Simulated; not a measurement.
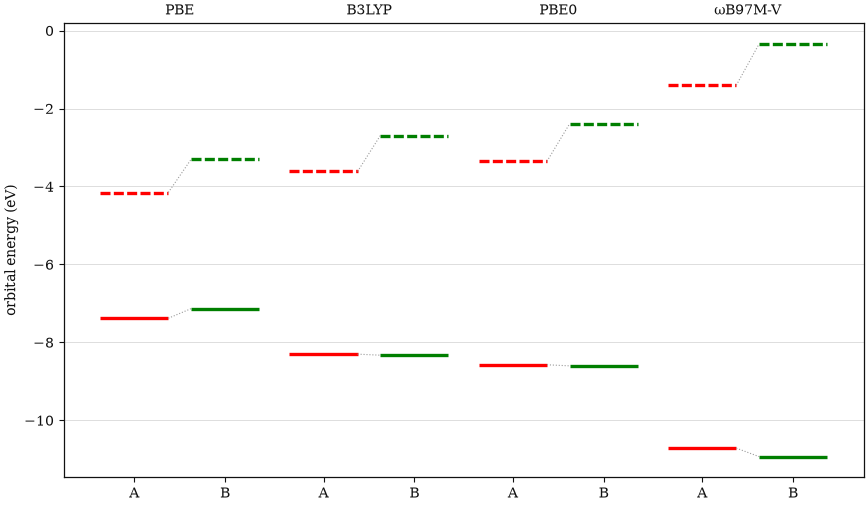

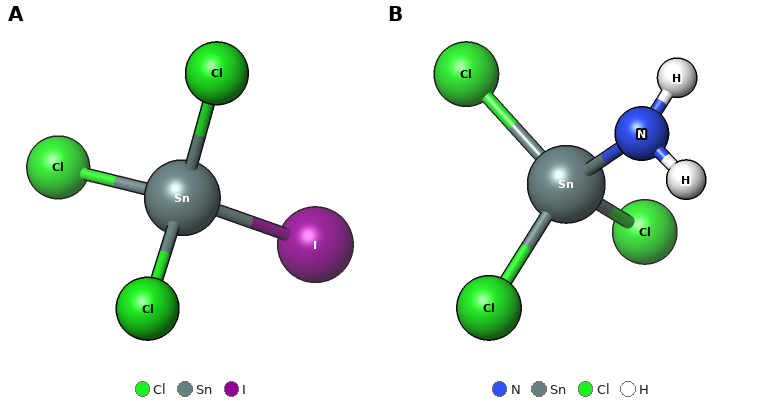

One change: A, SnICl₃ (SMILES [Cl][Sn]([Cl])([Cl])[I]), becomes B, SnNH₂Cl₃ (SMILES [NH2][Sn]([Cl])([Cl])[Cl]). I on Sn is replaced by NH₂. HOMO (solid) and LUMO (dashed) computed in def2-TZVPP at PBE0-D4/def2-TZVP geometries, both minima by their frequencies, gas phase.

### What does the change do to HOMO and LUMO?

PBE: the HOMO rises by 0.25 eV, the LUMO rises by 0.85 eV, and the separation goes from 3.23 to 3.83 eV. B3LYP: the HOMO falls by 0.03 eV, the LUMO rises by 0.92 eV, and the separation goes from 4.69 to 5.64 eV. PBE0: the HOMO falls by 0.03 eV, the LUMO rises by 0.97 eV, and the separation goes from 5.22 to 6.21 eV. ωB97M-V: the HOMO falls by 0.22 eV, the LUMO rises by 1.06 eV, and the separation goes from 9.31 to 10.58 eV.

### Do the functionals agree on the effect?

Not on every direction; the HOMO shift lies between −0.22 and 0.25 eV and the LUMO shift between 0.85 and 1.06 eV, while the separations themselves differ by up to 6.8 eV between functionals.

Caveats: core potentials past krypton; spin-orbit coupling is left out, and with Sn and I it can shift these values.
